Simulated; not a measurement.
Nudged elastic band, with input and output: TaHCl4F

TaHCl4F, multiplicity 2, computed with UKS PBE/def2-SVP.

It belongs to a series of runs on one base structure; here: band between the two ends.

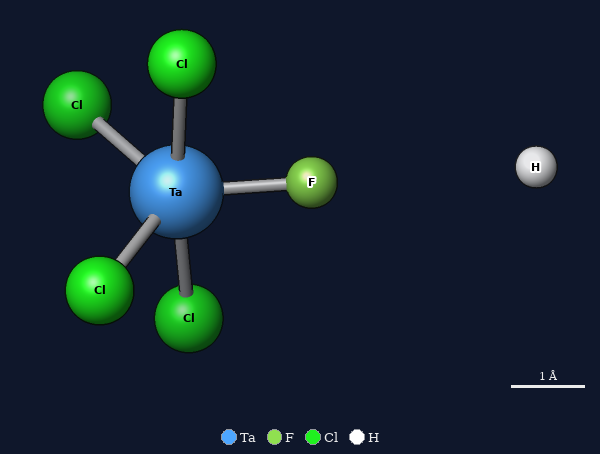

**Figure 1.** The input geometry (ball-and-stick view, seen at a tilt). Sticks mark near contacts. Bond lengths as drawn: Cl–Ta 2.30 to 2.35 Å and F–Ta 1.87 Å.

**Summary**

```json
{"quantity": "outcome", "value": "converged"}
{"quantity": "highest image above the start", "value": "0.163 eV"}
{"quantity": "highest image above the end", "value": "0.698 eV"}
{"quantity": "hardware", "value": "4 threads of Arm Neoverse V1, 24 GiB of memory available, shared host"}
{"quantity": "wall time", "value": "4.5 min (CPU time 17 min)"}
{"quantity": "peak memory", "value": "0.35 GiB"}
```

Whether the highest image is a saddle point, and of what order, was not checked.

**Input file**
```yaml
crystal:
  periodic: [false, false, false]
  atoms:
    - { symbol: Ta, position_ang: [-0.222907, -2.8e-05, -0.000192] }
    - { symbol: F, position_ang: [1.651432, 7.3e-05, 0.000474] }
    - { symbol: Cl, position_ang: [-0.098885, 0.001666, 2.341684] }
    - { symbol: Cl, position_ang: [-0.100066, -0.002264, -2.342245] }
    - { symbol: Cl, position_ang: [-1.442771, 1.94686, 0.002313] }
    - { symbol: Cl, position_ang: [-1.443312, -1.946622, -0.002135] }
    - { symbol: H, position_ang: [4.766508, 0.000314, 0.000101] }
magnetization:
  spin_polarized: true
  initial_magnetization: 1
basis:
  gaussian: { orbitals: def2-SVP }
hamiltonian:
  xc: pbe
neb:
  order_check: false
  images: 6
  f_tol: 0.05
  max_iterations: 60
  climbing: false
  final_atoms:
    - { symbol: Ta, position_ang: [-0.10748222, 0.19276286, 0.13106751] }
    - { symbol: F, position_ang: [2.12564913, -0.79150372, 0.25491918] }
    - { symbol: Cl, position_ang: [0.25212618, 0.68906026, 2.35110584] }
    - { symbol: Cl, position_ang: [1.05675795, 0.82054138, -1.83838771] }
    - { symbol: Cl, position_ang: [-1.95724257, 1.51617094, -0.24468849] }
    - { symbol: Cl, position_ang: [-0.65182585, -2.04733877, -0.08606625] }
    - { symbol: H, position_ang: [2.39201638, -0.37969396, -0.56795008] }
  initial_path:
    images:
      - { positions_ang: [[-0.222907, -2.8e-05, -0.000192], [1.651432, 7.3e-05, 0.000474], [-0.098885, 0.001666, 2.341684], [-0.100066, -0.002264, -2.342245], [-1.442771, 1.94686, 0.002313], [-1.443312, -1.946622, -0.002135], [4.766508, 0.000314, 0.000101]] }
      - { positions_ang: [[-0.15921933, -1.911e-05, -0.00013049], [1.80245139, 4.845e-05, 0.00031256], [-0.07059517, 0.00119773, 2.37835237], [-0.07151277, -0.00162309, -2.37873977], [-1.38340339, 2.00176064, 0.00167139], [-1.38379883, -2.00158365, -0.00149391], [4.3760771, 0.00021802, 2.785e-05]] }
      - { positions_ang: [[-0.09553165, -1.021e-05, -6.897e-05], [1.95347077, 2.389e-05, 0.00015112], [-0.04230534, 0.00072946, 2.41502074], [-0.04295954, -0.00098217, -2.41523454], [-1.32403579, 2.05666128, 0.00102977], [-1.32428566, -2.05654529, -0.00085283], [3.9856462, 0.00012204, -4.53e-05]] }
      - { positions_ang: [[-0.03184398, -1.32e-06, -7.46e-06], [2.10449016, -6.6e-07, -1.032e-05], [-0.01401551, 0.0002612, 2.45168911], [-0.01440631, -0.00034126, -2.45172931], [-1.26466818, 2.11156192, 0.00038816], [-1.26477249, -2.11150694, -0.00021174], [3.5952153, 2.606e-05, -0.00011845]] }
      - { positions_ang: [[-0.01535473, 0.02754024, 0.0187439], [2.17223547, -0.11308305, 0.03633899], [0.03612895, 0.09846038, 2.45303509], [0.15085426, 0.11720237, -2.3797497], [-1.33816412, 2.05003491, -0.03489777], [-1.15170304, -2.12589505, -0.01220192], [3.25600221, -0.05426079, -0.0812686]] }
      - { positions_ang: [[-0.04606389, 0.08261445, 0.05618511], [2.15670669, -0.33922327, 0.10919906], [0.10812802, 0.295327, 2.41905867], [0.45282216, 0.35164871, -2.1992957], [-1.5445236, 1.87208025, -0.10482801], [-0.98507731, -2.09970962, -0.03682336], [2.96800694, -0.16273851, -0.24349576]] }
      - { positions_ang: [[-0.07677306, 0.13768865, 0.09362631], [2.14117791, -0.5653635, 0.18205912], [0.1801271, 0.49219363, 2.38508226], [0.75479005, 0.58609505, -2.01884171], [-1.75088308, 1.6941256, -0.17475825], [-0.81845158, -2.0735242, -0.0614448], [2.68001166, -0.27121623, -0.40572292]] }
      - { positions_ang: [[-0.10748222, 0.19276286, 0.13106751], [2.12564913, -0.79150372, 0.25491918], [0.25212618, 0.68906026, 2.35110584], [1.05675795, 0.82054138, -1.83838771], [-1.95724257, 1.51617094, -0.24468849], [-0.65182585, -2.04733877, -0.08606625], [2.39201638, -0.37969396, -0.56795008]] }
```

Launch command:
```bash
dft run input.yaml --threads 4 --pin off --max-ram 5120MiB --backend cpu --events-out ev --progress --plain --runs-dir out
```

**Output**
```
Engine: dft, aarch64-unknown-linux-gnu
Functional definition: PBE
  parameter kappa = 0.804
  parameter beta = 0.06672455060314922
  exchange = pbe_x(kappa = kappa, mu = beta*pi^2/3)
  correlation = pbe_c(beta = beta)
1290 factors; their error is unknown
mean field evaluation 1: about -54338.4844 eV, gradient 2.8e1 eV
mean field evaluation 2: about -54244.3226 eV, gradient 1.7e2 eV
mean field evaluation 4: about -54340.3429 eV, gradient 1.7e1 eV
mean field evaluation 8: about -54341.6404 eV, gradient 8.0e-2 eV
mean field evaluation 16: about -54341.5655 eV, gradient 5.6e-5 eV
mean field -54341.56545625 eV, -1997.0156964811 hartree, gradient 2.1e-5 eV, S^2 0.750001; 0 other end points of the search recorded, 0 dependent functions left out
the calculation of the forces begins
reference -54341.56552426 eV, -1997.0156989803 hartree; 46, 45 occupied and 77, 78 virtual orbitals, 1290 factors
1290 factors; their error is unknown
mean field evaluation 32: about -54342.1012 eV, gradient 1.6e-3 eV
mean field evaluation 64: about -54342.0979 eV, gradient 4.1e-1 eV
mean field -54342.10117028 eV, -1997.0353836086 hartree, gradient 1.0e-5 eV, S^2 0.753046; 6 other end points of the search recorded, 0 dependent functions left out
[... from here on the field's lines of each further geometry are left out, up to the last ...]
NEB iter   1: max|band force component| = 5.107e0 eV/Å  barrier→ = 1.4921 eV  barrier← = 2.0278 eV  Δτ_max = 0.2000 Å  (893 SCF iters)
NEB iter   2: max|band force component| = 2.020e0 eV/Å  barrier→ = 0.6580 eV  barrier← = 1.1937 eV  Δτ_max = 0.2000 Å  (273 SCF iters)
NEB iter   3: max|band force component| = 1.404e0 eV/Å  barrier→ = 0.5485 eV  barrier← = 1.0842 eV  Δτ_max = 0.1976 Å  (245 SCF iters)
NEB iter   4: max|band force component| = 5.068e-1 eV/Å  barrier→ = 0.5097 eV  barrier← = 1.0455 eV  Δτ_max = 0.1920 Å  (230 SCF iters)
NEB iter   5: max|band force component| = 7.254e-1 eV/Å  barrier→ = 0.3641 eV  barrier← = 0.8998 eV  Δτ_max = 0.1008 Å  (233 SCF iters)
NEB iter   6: max|band force component| = 2.479e-1 eV/Å  barrier→ = 0.2704 eV  barrier← = 0.8061 eV  Δτ_max = 0.1951 Å  (227 SCF iters)
NEB iter   7: max|band force component| = 2.422e-1 eV/Å  barrier→ = 0.2655 eV  barrier← = 0.8012 eV  Δτ_max = 0.1573 Å  (229 SCF iters)
NEB iter   8: max|band force component| = 1.301e-1 eV/Å  barrier→ = 0.2404 eV  barrier← = 0.7761 eV  Δτ_max = 0.1454 Å  (225 SCF iters)
NEB iter   9: max|band force component| = 1.384e-1 eV/Å  barrier→ = 0.2014 eV  barrier← = 0.7371 eV  Δτ_max = 0.0741 Å  (228 SCF iters)
NEB iter  10: max|band force component| = 5.046e-2 eV/Å  barrier→ = 0.1796 eV  barrier← = 0.7153 eV  Δτ_max = 0.1269 Å  (211 SCF iters)
the calculation of the forces begins
reference -54341.99814781 eV, -1997.0315976027 hartree; 46, 45 occupied and 77, 78 virtual orbitals, 1290 factors
1290 factors; their error is unknown
mean field evaluation 992: about -54341.4839 eV, gradient 2.6e-1 eV
mean field evaluation 1024: about -54340.6520 eV, gradient 3.0e-1 eV
mean field -54341.40283766 eV, -1997.0097203583 hartree, gradient 1.1e-5 eV, S^2 0.753654; 8 other end points of the search recorded, 0 dependent functions left out
the calculation of the forces begins
reference -54341.40290109 eV, -1997.0097226894 hartree; 46, 45 occupied and 77, 78 virtual orbitals, 1290 factors
NEB iter  11: max|band force component| = 4.180e-2 eV/Å  barrier→ = 0.1626 eV  barrier← = 0.6983 eV  Δτ_max = 0.0000 Å  (624 SCF iters)
```

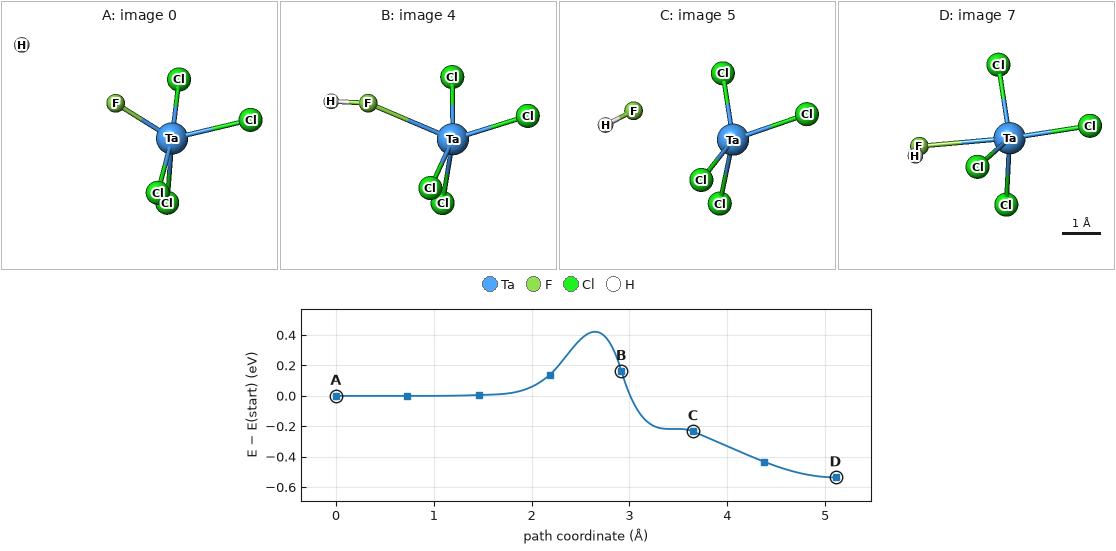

**Figure 2.** Images of the last band (counted from 0; ball-and-stick, seen at a tilt) above the energy along the path; the line is a cubic interpolation that uses the forces. The highest image is number 4, 0.163 eV above the start and 0.698 eV above the end; the end lies 0.536 eV below the start. The path is 5.11 Å long. The band converged in 11 iterations.

```
Total energy: -54341.40290109 eV, -1997.0097226894 hartree
Atom 0 at    -0.202908     0.129458     0.003513 Å, force    -0.635974     0.061248    -0.036325 eV/Å
Atom 1 at     2.306739     0.024134     0.020369 Å, force     1.963936    -0.987346    -0.056067 eV/Å
Atom 2 at     0.136633     0.150989     2.318150 Å, force     0.279981     0.087223    -0.120978 eV/Å
Atom 3 at     0.199652     0.186185    -2.303062 Å, force     0.263297     0.083150     0.150916 eV/Å
Atom 4 at    -1.542642     1.972996     0.000186 Å, force    -0.259154     0.275251    -0.001068 eV/Å
Atom 5 at    -0.984609    -2.040220    -0.019200 Å, force     0.114747    -0.285112    -0.003887 eV/Å
Atom 6 at     3.197133    -0.423543    -0.019956 Å, force    -1.726833     0.765585     0.067408 eV/Å
Dipole moment:     0.809183    -0.089263    -0.006646 e Å
this run last wrote the band of iteration 11 to [file]
```

**The last band as extended XYZ (Å, eV, eV/Å)**
```
7
Properties=species:S:1:pos:R:3:forces:R:3 image=0 energy=-54341.56546
Ta   -0.2229    0.0000   -0.0002   -0.0012   0.0001   0.0011
F     1.6514    0.0001    0.0005    0.0004  -0.0001  -0.0042
Cl   -0.0989    0.0017    2.3417   -0.0009  -0.0068   0.0002
Cl   -0.1001   -0.0023   -2.3422    0.0023   0.0070   0.0030
Cl   -1.4428    1.9469    0.0023   -0.0013  -0.0019  -0.0083
Cl   -1.4433   -1.9466   -0.0021   -0.0013   0.0017   0.0082
H     4.7665    0.0003    0.0001    0.0020   0.0000   0.0000
7
Properties=species:S:1:pos:R:3:forces:R:3 image=1 energy=-54341.56522
Ta   -0.2149    0.0758    0.0471   -0.0046  -0.0409  -0.0047
F     1.6396    0.3256    0.1596    0.0023  -0.0081   0.0347
Cl   -0.2360    0.0563    2.3927    0.0177   0.0105  -0.0111
Cl    0.0692    0.0708   -2.2814   -0.0247   0.0054   0.0072
Cl   -1.6502    1.8627   -0.0346   -0.0109   0.0167  -0.0140
Cl   -1.2154   -1.9952   -0.0188    0.0196   0.0173  -0.0121
H     4.7176   -0.3961   -0.2646    0.0005  -0.0010   0.0000
7
Properties=species:S:1:pos:R:3:forces:R:3 image=2 energy=-54341.55973
Ta   -0.1217    0.1260    0.0602    0.0242   0.0022   0.0114
F     1.7101    0.4961    0.1964   -0.0147   0.0032   0.0037
Cl   -0.1681    0.0941    2.4044    0.0015   0.0074   0.0092
Cl    0.1643    0.1515   -2.2661    0.0065   0.0106  -0.0193
Cl   -1.6555    1.8292   -0.0286   -0.0363   0.0126  -0.0010
Cl   -0.9610   -2.0127   -0.0272   -0.0128  -0.0195   0.0014
H     4.1419   -0.6842   -0.3391    0.0316  -0.0166  -0.0054
7
Properties=species:S:1:pos:R:3:forces:R:3 image=3 energy=-54341.42499
Ta   -0.0516    0.1060    0.0121    0.1102  -0.0552   0.0110
F     1.8253    0.2691    0.0362   -0.4363   0.2097  -0.0028
Cl    0.0923    0.1267    2.3494   -0.0566   0.0082   0.0454
Cl    0.1292    0.1847   -2.3219   -0.0366   0.0112  -0.0255
Cl   -1.5242    1.8767    0.0232    0.0268  -0.0508  -0.0023
Cl   -0.9799   -1.9929   -0.0209   -0.0175   0.0626  -0.0002
H     3.6189   -0.5704   -0.0781    0.4100  -0.1858  -0.0255
7
Properties=species:S:1:pos:R:3:forces:R:3 image=4 energy=-54341.40284
Ta   -0.2029    0.1295    0.0035   -0.6360   0.0612  -0.0363
F     2.3067    0.0241    0.0204    1.9639  -0.9873  -0.0561
Cl    0.1366    0.1510    2.3182    0.2800   0.0872  -0.1210
Cl    0.1997    0.1862   -2.3031    0.2633   0.0832   0.1509
Cl   -1.5426    1.9730    0.0002   -0.2592   0.2753  -0.0011
Cl   -0.9846   -2.0402   -0.0192    0.1147  -0.2851  -0.0039
H     3.1971   -0.4235   -0.0200   -1.7268   0.7656   0.0674
7
Properties=species:S:1:pos:R:3:forces:R:3 image=5 energy=-54341.79837
Ta   -0.3452    0.1750    0.0176   -0.0504   0.0203  -0.0074
F     2.3891   -0.2400    0.3016    0.0114  -0.1064   0.1241
Cl    0.1817    0.3034    2.2671    0.0368   0.0888  -0.0109
Cl    0.4743    0.3850   -2.1530    0.0978   0.0725   0.0662
Cl   -1.7915    1.9584   -0.0487   -0.1178  -0.0048  -0.0187
Cl   -0.8483   -2.0833   -0.0736    0.0635  -0.0286   0.0013
H     3.0501   -0.4984   -0.3111   -0.0412  -0.0418  -0.1545
7
Properties=species:S:1:pos:R:3:forces:R:3 image=6 energy=-54341.99809
Ta   -0.2259    0.2151    0.0663    0.0527   0.0052   0.0137
F     2.2524   -0.5617    0.3434   -0.0624  -0.1148   0.0302
Cl    0.1930    0.4644    2.3223    0.0133   0.0728   0.0189
Cl    0.7564    0.5726   -2.0328    0.0896   0.0609   0.0462
Cl   -1.8864    1.7956   -0.1248   -0.0376  -0.0593  -0.0232
Cl   -0.6692   -2.0554   -0.0932    0.0606   0.0134   0.0092
H     2.6897   -0.4306   -0.4812   -0.1160   0.0218  -0.0949
7
Properties=species:S:1:pos:R:3:forces:R:3 image=7 energy=-54342.10117
Ta   -0.1075    0.1928    0.1311   -0.0006   0.0021  -0.0007
F     2.1256   -0.7915    0.2549   -0.0011  -0.0001   0.0008
Cl    0.2521    0.6891    2.3511   -0.0004   0.0006   0.0017
Cl    1.0568    0.8205   -1.8384    0.0026   0.0002  -0.0005
Cl   -1.9572    1.5162   -0.2447    0.0000   0.0004   0.0008
Cl   -0.6518   -2.0473   -0.0861    0.0003  -0.0036   0.0003
H     2.3920   -0.3797   -0.5679   -0.0008   0.0003  -0.0023
```
